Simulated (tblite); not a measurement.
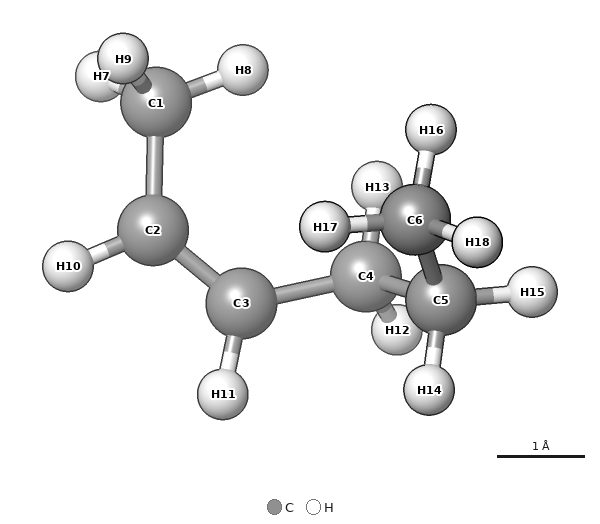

Figure 1. The structure as given in the input (ball-and-stick view, seen at a tilt; atoms are numbered from 1 in the order of the input).

# C6H12: energy and gradient calculation

System: C6H12 (cis-2-hexene).
Method: GFN1-xTB, U-SCC (tblite 0.8.0).

A bond length was changed on purpose from its optimised value.

**Input file (script.py)**
```python
import json
import numpy as np
from ase.io import read
from tblite.ase import TBLite
from ase.units import Debye

molecule = read("molecule.xyz")
start = molecule.get_positions()

molecule.calc = TBLite(
    method="GFN1-xTB",
    charge=0,
    accuracy=0.1,
    spin_polarization=1.0,
    verbosity=0,
)
print(f"Potential energy: {molecule.get_potential_energy():.6f} eV")
print(f"Dipole: {np.linalg.norm(molecule.get_dipole_moment()) / Debye:.4f} D")
print("Charges:", np.round(molecule.get_charges(), 4))
print("Forces (eV/angstrom):")
for a, F in zip(molecule, molecule.get_forces()):
    print(f"{a.symbol:<2} {F[0]:11.6f} {F[1]:11.6f} {F[2]:11.6f}")
json.dump(dict(energy=molecule.get_potential_energy(), forces=molecule.get_forces().tolist(), dipole=molecule.get_dipole_moment().tolist(), charges=molecule.get_charges().tolist(),
               symbols=molecule.get_chemical_symbols(), start=start.tolist(), final=molecule.positions.tolist()), open("results.json", "w"))
```

**File molecule.xyz**
```
18

C     -2.034552    -1.347700     0.504817
C     -0.758632    -1.294490     1.274377
C      0.457338    -1.021830     0.808747
C      0.850658    -0.691460    -0.593523
C      1.350718     0.747220    -0.740783
C      0.263828     1.780610    -0.502683
H     -2.499902    -2.334890     0.590697
H     -1.899522    -1.130400    -0.554543
H     -2.756152    -0.628090     0.904917
H     -0.849832    -1.504290     2.338157
H      1.276228    -1.015600     1.526707
H      1.649988    -1.374540    -0.904003
H      0.018658    -0.855880    -1.283843
H      2.177338     0.912150    -0.040263
H      1.769648     0.875220    -1.744153
H     -0.549702     1.666070    -1.225153
H     -0.166042     1.675740     0.496337
H      0.710170     2.949700    -0.612440
```

Machine: 1 thread of Arm Neoverse V2, 24 GiB of memory available, shared host.

Command:
```bash
python script.py
```

**Output**
```
Potential energy: -520.616571 eV
Dipole: 0.2617 D
Charges: [-0.0812 -0.0373 -0.0481 -0.0423 -0.0349 -0.069   0.0344  0.0306  0.0347
  0.0241  0.0241  0.0301  0.0257  0.0232  0.023   0.0252  0.0271  0.0106]
Forces (eV/angstrom):
C    -0.393600   -0.031331   -0.135474
C     0.327212    0.062200    0.073644
C    -0.133923    0.002379    0.401434
C    -0.148027   -0.213602   -0.332713
C     0.480316    0.267755   -0.004544
C     0.680283    2.782989   -0.222378
H     0.098156    0.012174    0.024293
H     0.052278    0.006561   -0.004469
H     0.099423    0.003741    0.025564
H    -0.115392   -0.027041   -0.027013
H     0.037524    0.013312   -0.079423
H     0.066843    0.058447    0.036644
H    -0.073441    0.027230   -0.028103
H    -0.031934    0.005986    0.067258
H    -0.074587   -0.013888   -0.061392
H     0.144521    0.118481   -0.000060
H     0.133597    0.116953   -0.026513
H    -1.149248   -3.192347    0.293246
```

**Key numbers**

```json
{"quantity": "outcome", "value": "converged"}
{"quantity": "total energy", "value": "−19.132306 hartree"}
{"quantity": "largest force", "value": "3.406 eV/Å"}
{"quantity": "dipole moment", "value": "0.26 D"}
{"quantity": "peak memory", "value": "0.093 GiB"}
```

Time and hardware: the tblite run behind this (18 atoms in its input) took 0.48 s of wall time on one thread of Arm Neoverse V2. The machine was shared with other jobs.
